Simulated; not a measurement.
# Ca2Be5O: from a guess to a relaxed structure, part 2 of 3

Aim: relax a trial structure of Ca2Be5O and see where it ends.

DFT PBE, scalar-relativistic, plane waves, PAW. Earlier steps stand in the parts before.

### 5 Spin check on a coarse mesh

input.yaml reads:

```yaml
crystal:
  lattice:
    - [6.7339101247, 0.0, 0.0]
    - [-3.3669550624, 5.8317372348, 0.0]
    - [0.0, 0.0, 5.3771110291]
  atoms:
    - { symbol: Ca, position: [0.3333333333, 0.6666666667, 0.5] }
    - { symbol: Ca, position: [0.6666666667, 0.3333333333, 0.5] }
    - { symbol: Be, position: [0.3333333333, 0.6666666667, 0.0] }
    - { symbol: Be, position: [0.6666666667, 0.3333333333, 0.0] }
    - { symbol: Be, position: [0.5, 0.0, 0.0] }
    - { symbol: Be, position: [0.0, 0.5, 0.0] }
    - { symbol: Be, position: [0.5, 0.5, 0.0] }
    - { symbol: O, position: [0.0, 0.0, 0.5], spin: 1.0 }
basis:
  ecutwfc: 420
kpoints:
  mp_grid: { grid: [3, 3, 4] }
hamiltonian:
  xc: pbe
scf:
  occupations: { method: gaussian, width: 0.1 }
  lower_state_search: "off"
output:
  forces: true
  stress: true
  eigenvalues: true
  populations: true
magnetization:
  spin_polarized: true
```

Started as:

```sh
dft run input.yaml --threads 1 --pin off --max-ram 2048MiB --backend cpu --events-out ev --progress --plain --runs-dir out
```

Output (excerpt; [...] marks lines left out):

```text
[...]
SCF converged after 23 iterations
Magnetization: 1.4552 μB (18.7276 up, 17.2724 down)
Absolute magnetization: 1.5703 μB (∫|ρ↑−ρ↓|, with the PAW one-centre terms)
Spin contamination: 0.0667 ħ² per cell (⟨S²⟩ above its minimum at these occupations)
[...]
Free energy (F): -4653.528718 eV
[...]
E sigma→0 (E₀):  -4653.510564 eV
Entropy (-TS):   -0.036309 eV (-4.539 meV/atom)
Fermi energy:    1.393399 eV
[...]
--- Band table (eV; the first three rows and the last of 18) ---
[... band rows left out ...]
[...]
--- Löwdin populations: 8 sites ---
  site symbol       q [e]    m [muB]
     0     Ca      8.9561     0.0217
     1     Ca      8.9561     0.0217
     2     Be      1.5257     0.0123
     3     Be      1.5257     0.0123
     4     Be      1.5431     0.0040
     5     Be      1.5431     0.0040
     6     Be      1.5431     0.0040
     7      O      6.6365     1.1971
  spilling = 0.104734 (of n_electrons = 36.000000)
```

It took 11 s on 1 thread of Arm Neoverse V2, shared host; peak memory 0.47 GiB.

By site:

| atom | moment in the atom's sphere (μB) | Löwdin electrons |
| --- | --- | --- |
| Ca1 | 0.00 | 8.96 |
| Ca2 | 0.00 | 8.96 |
| Be3 | 0.02 | 1.53 |
| Be4 | 0.02 | 1.53 |
| Be5 | 0.01 | 1.54 |
| Be6 | 0.01 | 1.54 |
| Be7 | 0.01 | 1.54 |
| O8 | 1.18 | 6.64 |

The Löwdin counts miss 3.77 of the 36 electrons, which the atomic orbitals do not span, so they are no charges.

The same cell is solved with trial moments on O. The largest site moment that stays is 1.18 μB and the cell's total 1.46 μB. The workflow keeps spin only above 0.25 μB on a site, so spin is kept from here on.

### 6 Final relaxation

The end of the coarse run is made exact in the group found at a tolerance of 0.06 Å and reduced to its primitive cell.

input.yaml: that of step 5 with these lines changed.

```diff
@@ -13,3 +13,3 @@
     - { symbol: Be, position: [0.5, 0.5, 0.0] }
-    - { symbol: O, position: [0.0, 0.0, 0.5], spin: 1.0 }
+    - { symbol: O, position: [0.0, 0.0, 0.5], spin: 1.3 }
 basis:
@@ -17,3 +17,3 @@
 kpoints:
-  mp_grid: { grid: [3, 3, 4] }
+  mp_grid: { grid: [6, 6, 8] }
 hamiltonian:
@@ -22,3 +22,2 @@
   occupations: { method: gaussian, width: 0.1 }
-  lower_state_search: "off"
 output:
@@ -30 +29,6 @@
   spin_polarized: true
+relax:
+  adjacent_minimum: "off"
+  f_tol: 0.01
+  max_steps: 80
+  cell: { stress_tol: 0.05 }
```

Started as:

```sh
dft run input.yaml --threads 1 --pin off --max-ram 2048MiB --backend cpu --events-out ev --progress --plain --runs-dir out
```

Output:

```text
Warning: RAYON_NUM_THREADS=1 ignored (pool sized by the plan → 1); use --threads N
Engine: dft, aarch64-unknown-linux-gnu
Pseudopotentials: kind: paw
Pseudopotential: Ca, paw, valence charge 10, recommended cutoff 420 eV (normal), Ca.paw
Pseudopotential: Be, paw, valence charge 2, recommended cutoff 420 eV (normal), Be.paw
Pseudopotential: O, paw, valence charge 6, recommended cutoff 420 eV (normal), O.paw
Functional definition: PBE
  parameter kappa = 0.804
  parameter beta = 0.06672455060314922
  exchange = pbe_x(kappa = kappa, mu = beta*pi^2/3)
  correlation = pbe_c(beta = beta)
Crystal: 8 atoms, lattice volume = 211.161 Å³
Basis set: ecut = 420 eV, 4169 PW (Γ), exchange–correlation on 96×96×72 points (8 copies of the dense FFT grid, shifted against one another)
Bands: 27, of which v1, the nominal top of the filled ones, is band 18 counted from 1 (17 counted from 0)
Symmetry: 24 space group operations
Space group: P6/mmm (ITA 191), of the structure as read, at distance tolerance 6.0e-5 Å
Magnetic group: BNS 191.233 (UNI 1463), of the structure as read, at distance tolerance 6.0e-5 Å
k-points: 35 of 288
Non-local potential: Ca, projectors of the file, l = 0: 3, l = 1: 2, l = 2: 2
Non-local potential: Be, projectors of the file, l = 0: 2, l = 1: 2, l = 2: 1
Non-local potential: O, projectors of the file, l = 0: 2, l = 1: 2, l = 2: 1
PAW form: soft (Blöchl's): semilocal exchange-correlation on the pseudo side does not see the compensation charge
PAW one-centre angular grid: Ca, 110 points (default); XC on 64 Gauss nodes
PAW one-centre angular grid: Be, 110 points (default); XC on 64 Gauss nodes
PAW one-centre angular grid: O, 110 points (default); XC on 64 Gauss nodes
Starting moments: Σ|m| = 1.3 μB on 1 of 8 sites
Initial wavefunctions: pseudopotential atomic-orbital guess
Functional: x = pbe(κ = 0.804, μ = 0.2195149727645171), c = pbe(β = 0.06672455060314922)
SCF iter   1: F=—  HF=-4687.143079 eV  |F-HF|=—  |Δ(HF+E_count)|=         —  Δρ=1.34e-1 (↑1.34e-1 ↓8.23e-2)  dr2=2.27e2  dr2_m=1.47e0  M=0.002 μB ∫|m|=0.034 μB  β_m=0.30  ethr=3.10e-3  ⟨swp⟩=12.7  Hψ=14238  notcnv=0
preconditioner: auto → Resta (q_TF=auto, 2.032 Å⁻¹)  ε∞=5.5  [insulator: Δε(μ)=0.111 eV  Ē_g=5.380 eV  σ=0.100 eV  W_gap=0.56  n_scr=26 (ndim 8)  ℏωp=11.4 eV  f_vac=0.026  D(μ)=3.00/eV (n_scr^D=20)  ε∞_Penn≈5.5]
spin=Collinear: Resta preconditioning applied to the charge; magnetization (m = ρ↑ − ρ↓) channel mixes plain (no charge-response kernel on spin).
SCF iter   2: F=—  HF=-4661.078013 eV  |F-HF|=—  |Δ(HF+E_count)|=    2.61e1  Δρ=8.17e-2 (↑4.93e-2 ↓8.17e-2)  dr2=3.98e1  dr2_m=5.79e-1  M=0.014 μB ∫|m|=0.148 μB  β_m=0.30  ethr=3.10e-3  ⟨swp⟩=5.7  Hψ=9437  notcnv=0  defer=176
preconditioner: auto → Kerker (q_TF=auto, 2.032 Å⁻¹)  [metal: Δε(μ)=0.004 eV  Ē_g=5.017 eV  σ=0.100 eV  W_gap=0.02  n_scr=26 (ndim 8)  ℏωp=10.8 eV  f_vac=0.012  D(μ)=8.75/eV (n_scr^D=70)]
spin=Collinear: Kerker preconditioning applied to the charge; magnetization (m = ρ↑ − ρ↓) channel mixes plain (no charge-response kernel on spin).
SCF iter   3: F=—  HF=-4654.125827 eV  |F-HF|=—  |Δ(HF+E_count)|=    6.95e0  Δρ=2.80e-2 (↑2.27e-2 ↓2.80e-2)  dr2=3.93e0  dr2_m=8.42e-1  M=1.580 μB ∫|m|=1.625 μB  β_m=1.00  ethr=3.10e-3  ⟨swp⟩=3.3  Hψ=3972  notcnv=0  defer=208
SCF iter   4: F=—  HF=-4653.532406 eV  |F-HF|=—  |Δ(HF+E_count)|=   5.93e-1  Δρ=9.09e-3 (↑5.85e-3 ↓9.09e-3)  dr2=1.25e0  dr2_m=1.49e-2  M=1.656 μB ∫|m|=1.790 μB  β_m=1.00  ethr=3.10e-3  ⟨swp⟩=2.2  Hψ=3675  notcnv=0  defer=195
SCF iter   5: F=—  HF=-4653.463540 eV  |F-HF|=—  |Δ(HF+E_count)|=   6.89e-2  Δρ=1.31e-2 (↑3.95e-3 ↓1.31e-2)  dr2=4.96e-1  dr2_m=1.09e-1  M=1.267 μB ∫|m|=1.470 μB  β_m=0.30  ethr=3.10e-3  ⟨swp⟩=2.4  Hψ=3045  notcnv=0  defer=207
Mixer restart at iter 5: flushing history
spin-set hold released at iteration 5 (site moments contracting): the magnetisation degrees of freedom join the quasi-Newton model from the next iteration; the mixer history was flushed
SCF iter   6: F=—  HF=-4653.500654 eV  |F-HF|=—  |Δ(HF+E_count)|=   3.71e-2  Δρ=5.05e-3 (↑5.05e-3 ↓3.13e-3)  dr2=1.58e-1  dr2_m=7.40e-3  M=1.467 μB ∫|m|=1.657 μB  β_m=0.32  ethr=1.38e-3  ⟨swp⟩=2.1  Hψ=2488  notcnv=0  defer=208
SCF iter   7: F=—  HF=-4653.533646 eV  |F-HF|=—  |Δ(HF+E_count)|=   3.30e-2  Δρ=5.54e-3 (↑2.59e-3 ↓5.54e-3)  dr2=1.06e-1  dr2_m=2.24e-2  M=1.357 μB ∫|m|=1.552 μB  β_m=0.27  ethr=4.40e-4  ⟨swp⟩=2.0  Hψ=2245  notcnv=0  defer=208
SCF iter   8: F=—  HF=-4653.569220 eV  |F-HF|=—  |Δ(HF+E_count)|=   3.56e-2  Δρ=1.64e-3 (↑1.64e-3 ↓1.24e-3)  dr2=4.39e-2  dr2_m=4.41e-4  M=1.428 μB ∫|m|=1.608 μB  β_m=0.60  ethr=2.95e-4  ⟨swp⟩=2.0  Hψ=2239  notcnv=0  defer=209
SCF iter   9: F=—  HF=-4653.584101 eV  |F-HF|=—  |Δ(HF+E_count)|=   1.49e-2  Δρ=2.00e-3 (↑4.17e-4 ↓2.00e-3)  dr2=1.43e-2  dr2_m=1.76e-3  M=1.374 μB ∫|m|=1.546 μB  β_m=0.70  ethr=1.22e-4  ⟨swp⟩=2.1  Hψ=2561  notcnv=0  defer=209
SCF iter  10: F=—  HF=-4653.586791 eV  |F-HF|=—  |Δ(HF+E_count)|=   2.69e-3  Δρ=6.11e-4 (↑2.07e-4 ↓6.11e-4)  dr2=1.74e-3  dr2_m=1.66e-4  M=1.385 μB ∫|m|=1.551 μB  β_m=0.85  ethr=3.97e-5  ⟨swp⟩=2.0  Hψ=2201  notcnv=0  defer=209
SCF iter  11: F=—  HF=-4653.588375 eV  |F-HF|=—  |Δ(HF+E_count)|=   1.58e-3  Δρ=6.82e-5 (↑6.82e-5 ↓6.20e-5)  dr2=1.31e-4  dr2_m=6.86e-7  M=1.386 μB ∫|m|=1.549 μB  β_m=0.93  ethr=4.83e-6  ⟨swp⟩=2.0  Hψ=2277  notcnv=0  defer=209
SCF iter  12: F=—  HF=-4653.588596 eV  |F-HF|=—  |Δ(HF+E_count)|=   2.21e-4  Δρ=7.54e-5 (↑2.06e-5 ↓7.54e-5)  dr2=2.24e-5  dr2_m=3.20e-6  M=1.385 μB ∫|m|=1.548 μB  β_m=0.96  ethr=3.64e-7  ⟨swp⟩=2.0  Hψ=2385  notcnv=0  defer=209
SCF iter  13: F=—  HF=-4653.588507 eV  |F-HF|=—  |Δ(HF+E_count)|=   8.89e-5  Δρ=9.98e-6 (↑7.04e-6 ↓9.98e-6)  dr2=4.89e-7  dr2_m=9.67e-8  M=1.383 μB ∫|m|=1.547 μB  β_m=0.98  ethr=6.23e-8  ⟨swp⟩=2.1  Hψ=2307  notcnv=0  defer=209
iter 14 did not close the SCF: its close was put off until two iterations running show no level that it waits for move by more than its bar (scf_convergence_deferred on its scf_iter line)
SCF iter  14: F=-4653.588507 eV  HF=-4653.588507 eV  |F-HF|=1.25e-7  |Δ(HF+E_count)|=   4.68e-7  Δρ=2.18e-6 (↑2.18e-6 ↓1.43e-6)  dr2=1.68e-8  dr2_m=3.20e-9  M=1.383 μB ∫|m|=1.547 μB  β_m=0.99  ethr=2.78e-10  ⟨swp⟩=13.8  Hψ=11227  notcnv=0
iter 15 did not close the SCF: its close was put off until two iterations running show no level that it waits for move by more than its bar (scf_convergence_deferred on its scf_iter line)
SCF iter  15: F=-4653.588507 eV  HF=-4653.588507 eV  |F-HF|=1.41e-8  |Δ(HF+E_count)|=   1.38e-7  Δρ=4.53e-7 (↑4.41e-7 ↓4.53e-7)  dr2=2.42e-9  dr2_m=1.62e-11  M=1.383 μB ∫|m|=1.547 μB  β_m=1.00  ethr=4.67e-11  ⟨swp⟩=2.5  Hψ=5905  notcnv=0
SCF iter  16: F=-4653.588507 eV  HF=-4653.588507 eV  |F-HF|=5.64e-10  |Δ(HF+E_count)|=   1.85e-8  Δρ=1.60e-7 (↑1.60e-7 ↓1.05e-7)  dr2=1.84e-10  dr2_m=3.37e-12  M=1.383 μB ∫|m|=1.547 μB  ethr=6.73e-12  ⟨swp⟩=1.6  Hψ=5090  notcnv=0
SCF 1 converged in 16 iterations: F = -4653.588507 eV  dr2 = 1.84e-10
relax step   1: F+E_penalty+E_count = -4653.58850748 eV  Δ(F+E_penalty+E_count) = +0.000e0 eV  max|allowed force component| = 1.229e-17 eV/Å  Δτ_max = 0.0000 Å  P = +0.333 GPa  Ω = 211.161 Å³  (16 SCF iters, dr2 threshold 1.00e-7 eV, accepted)
[... 18 lines left out ...]
relax step   2: F+E_penalty+E_count = -4653.59346834 eV  Δ(F+E_penalty+E_count) = -4.961e-3 eV  max|allowed force component| = 1.214e-17 eV/Å  Δτ_max = 0.0000 Å  P = +0.226 GPa  Ω = 212.458 Å³  energy of the carried Pulay correction = -7.510e-4 eV  (8 SCF iters, dr2 threshold 8.00e-7 eV, accepted)
[... 14 lines left out ...]
relax step   3: F+E_penalty+E_count = -4653.59426958 eV  Δ(F+E_penalty+E_count) = -8.012e-4 eV  max|allowed force component| = 9.902e-18 eV/Å  Δτ_max = 0.0000 Å  P = -0.017 GPa  Ω = 214.860 Å³  energy of the carried Pulay correction = -1.903e-3 eV  (9 SCF iters, dr2 threshold 2.19e-7 eV, accepted)
[... 15 lines left out ...]
relax step   4: F+E_penalty+E_count = -4653.59638520 eV  Δ(F+E_penalty+E_count) = -2.116e-3 eV  max|allowed force component| = 1.070e-17 eV/Å  Δτ_max = 0.0000 Å  P = -0.002 GPa  Ω = 214.860 Å³  stress off target by 3.52e-2 GPa  SCF on the basis re-selected at this cell (its energy is not comparable with the rows above)  (9 SCF iters)
basis re-selected at this cell: Δ(F+E_penalty+E_count) = -2.116e-3 eV, ΔP = +0.015 GPa vs the last step (what re-selecting the basis moved, of the pressure what is left beyond the Pulay correction that the steps carried, after the strain that the cell walked since its last selection, with what the two solves' SCF thresholds leave and, on support functions, any second-order correction that the steps lacked; it is no measure of the basis error at this ecutwfc). This SCF's stress stands 3.52e-2 GPa from its target on what of the cell is left free (relax.cell.stress_tol is 5.00e-2 GPa) and its largest allowed force component is 1.07e-17 eV/Å (relax.f_tol is 1.00e-2 eV/Å): within both
SCF converged after 9 iterations
Magnetization: 1.4141 μB (18.7071 up, 17.2929 down)
Absolute magnetization: 1.5726 μB (∫|ρ↑−ρ↓|, with the PAW one-centre terms)
Spin contamination: 0.0618 ħ² per cell (⟨S²⟩ above its minimum at these occupations)
Per-site moments (μB) at R_I (Å): [(-0.0037748872016969224, 1.1066364367242527), (-0.003774887201696936, 1.1066364367242527), (0.024110078877517618, 0.8097305995932251), (0.024110078877517652, 0.8097305995932252), (0.015478579295944397, 0.8097305995932251), (0.015478579295944532, 0.8097305995932254), (0.015478579295944511, 0.8097305995932256), (1.205172385610322, 1.6194611991864503)]
Free energy (F): -4653.596385 eV
Harris-Foulkes:  -4653.596385 eV  (|F-HF|=1.18e-11)
Internal energy: -4653.568329 eV  (E = F + TS)
E sigma→0 (E₀):  -4653.582357 eV
Entropy (-TS):   -0.028056 eV (-3.507 meV/atom)
Fermi energy:    1.294472 eV
--- Per-component energies (eV) ---
  E_band       = -455.354906
  E_kinetic    = 804.513968
  E_local      = -2576.018831  (includes V_loc(G=0)·N_el)
  E_nonlocal   = 205.220381
  E_hartree    = 901.436230
  E_xc         = -432.450071
  E_vxc        = -520.682515  (∫ρ·V_xc dr)
  E_paw        = -2172.055102  (= ΣΔE_a)
  E_vpaw       = -171.262724  (= ΣTr[D̂ρ^β])
  E_aug_tail   = 0.002249  (compensation charges beyond the density's cutoff)
  E_ewald      = -1384.217153
  E_smearing   = -0.028056  (= −TS)
  E_closure    = -0.000000  (closes the sum)
  Σ components = -4653.596385   (vs F -4653.596385, Δ=0.00e0)
--- Forces (eV/Å), atoms counted from 1 ---
  atom   1  Ca    -0.00000000     0.00000000     0.00000000
  atom   2  Ca     0.00000000    -0.00000000    -0.00000000
  atom   3  Be     0.00000000     0.00000000     0.00000000
  atom   4  Be    -0.00000000    -0.00000000    -0.00000000
  atom   5  Be     0.00000000     0.00000000     0.00000000
  atom   6  Be     0.00000000     0.00000000     0.00000000
  atom   7  Be    -0.00000000     0.00000000     0.00000000
  atom   8  O      0.00000000    -0.00000000     0.00000000
  max |Σ_I F_I| component: 2.31e-18 eV/Å
--- Stress (GPa, compression-positive) ---
        0.014142       0.000000       0.000000
        0.000000       0.014142       0.000000
        0.000000       0.000000      -0.035225
  P = ⅓ Tr σ = -0.0023 GPa (-0.023 kbar)
--- Band table (eV; the first three rows and the last of 70) ---
  k-point 0 ↑: bands = ["-40.3543", "-40.3482", "-21.4102", "-21.4102", "-21.3651", "-21.3651", "-21.2506", "-21.2395", "-15.1467", "-3.8249", "-2.0202", "-1.3334", "-0.5997", "-0.5997", "-0.1800", "-0.1800", "0.8597", "1.1227", "1.1227", "2.3320", "2.4789", "2.4789", "3.7879", "4.1459", "4.1459", "4.2206", "4.2206"]
[... 3 lines left out ...]
--- Relaxed structure (3 steps of the walk, 3 accepted, 1 SCFs on fresh bases) ---
  F+E_penalty+E_count = -4653.59638520 eV   max|allowed force component| = 1.070e-17 eV/Å   (the final SCF, on the basis selected at the relaxed cell)
  cell:  # Å, volume = 214.8603 Å³
    - [6.79997352212692, 2.915091687829096e-11, 9.53590757358887e-19]
    - [-3.399986761088705, 5.888949815208882, -4.767953786829851e-19]
    - [7.614540859151965e-19, -1.2463363812934107e-33, 5.365509996238801]
  atoms:
    - { symbol: Ca, position: [0.3333333333333333, 0.6666666666666667, 0.5000000000000001] }
    - { symbol: Ca, position: [0.6666666666666667, 0.33333333333333326, 0.5000000000000001] }
    - { symbol: Be, position: [0.3333333333333333, 0.6666666666666667, -2.872121326521926e-35] }
    - { symbol: Be, position: [0.6666666666666667, 0.33333333333333326, 4.81482486096809e-35] }
    - { symbol: Be, position: [0.5, 4.927625348265998e-50, 1.2037062152420224e-35] }
    - { symbol: Be, position: [4.9753946308011854e-39, 0.49999999999999994, -1.8055593228630336e-35] }
    - { symbol: Be, position: [0.49999999999999994, 0.49999999999999994, 1.2037062152420224e-35] }
    - { symbol: O, position: [-2.407412430484045e-35, -1.0320305654829028e-35, 0.5000000000000001] }
--- Löwdin populations: 8 sites ---
  site symbol       q [e]    m [muB]
     0     Ca      8.9579    -0.0035
     1     Ca      8.9579    -0.0035
     2     Be      1.5121     0.0129
     3     Be      1.5121     0.0129
     4     Be      1.5367     0.0074
     5     Be      1.5367     0.0074
     6     Be      1.5367     0.0074
     7      O      6.6251     1.2190
  spilling = 0.106251 (of n_electrons = 36.000000)
```

It took 95 s on 1 thread of Arm Neoverse V2, shared host; peak memory 0.64 GiB.

The steps of the relaxation:

| step | E - E(step 1) (eV/cell) | largest force component (eV/Å) | pressure (GPa) | volume (Å³) |
| --- | --- | --- | --- | --- |
| 1 | 0.0000 | 0.0000 | 0.33 | 211.16 |
| 2 | -0.0050 | 0.0000 | 0.23 | 212.46 |
| 3 | -0.0058 | 0.0000 | -0.02 | 214.86 |
| 4 | -0.0079 | 0.0000 | 0.00 | 214.86 |

Step 1 is the start. Step 4 repeats the geometry before it on a plane-wave basis chosen anew for that cell, so its energy need not be comparable with the rows above.

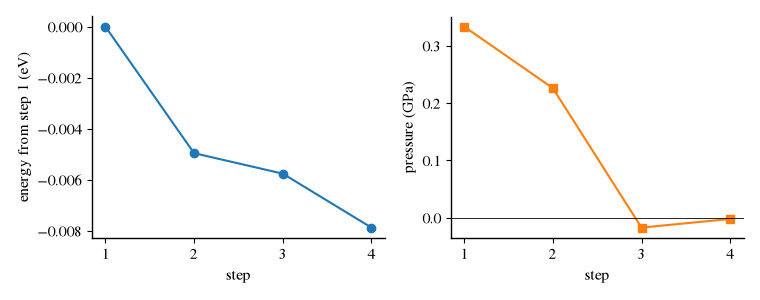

Energy and pressure along the relaxation.

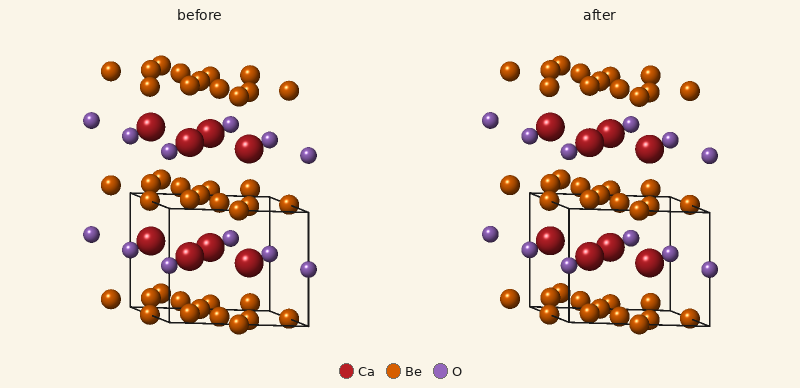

The structure before (left) and after (right) the relaxation, drawn at the same scale. The change is too small to see at this scale.

|  | before | after | change |
| --- | --- | --- | --- |
| a (Å) | 6.734 | 6.800 | +1.0 % |
| b (Å) | 6.734 | 6.800 | +1.0 % |
| c (Å) | 5.377 | 5.366 | -0.2 % |
| volume (Å³/atom) | 26.40 | 26.86 | +1.8 % |
| shortest distance (Å) | 1.944 | 1.963 | +1.0 % |
| space group (0.01 Å) | P6/mmm | P6/mmm | same |

The run keeps the 24 symmetry operations of the start, so it could not have lowered the symmetry.

By site:

| atom | moment in the atom's sphere (μB) | Löwdin electrons |
| --- | --- | --- |
| Ca1 | 0.00 | 8.96 |
| Ca2 | 0.00 | 8.96 |
| Be3 | 0.02 | 1.51 |
| Be4 | 0.02 | 1.51 |
| Be5 | 0.02 | 1.54 |
| Be6 | 0.02 | 1.54 |
| Be7 | 0.02 | 1.54 |
| O8 | 1.21 | 6.63 |

The Löwdin counts miss 3.83 of the 36 electrons, which the atomic orbitals do not span, so they are no charges.

[end of part 2 of 3]
